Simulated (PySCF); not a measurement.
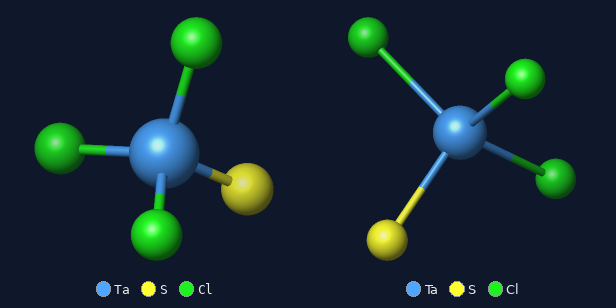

Both panels show the same species.

Charge 0, singlet. Computed geometry: PBE/def2-SVP with core potentials optimisation.

Identify the structure.

It has 5 atoms: 1 tantalum, 1 sulfur and 3 chlorine (TaSCl₃). The point group is C3v. Coordination: 1 Ta tetrahedral.

The search tried a few shapes and spins; others may lie lower.

Time and hardware: the run behind this (5 atoms in its input) took 75 s of wall time on 4 threads (processor not recorded).
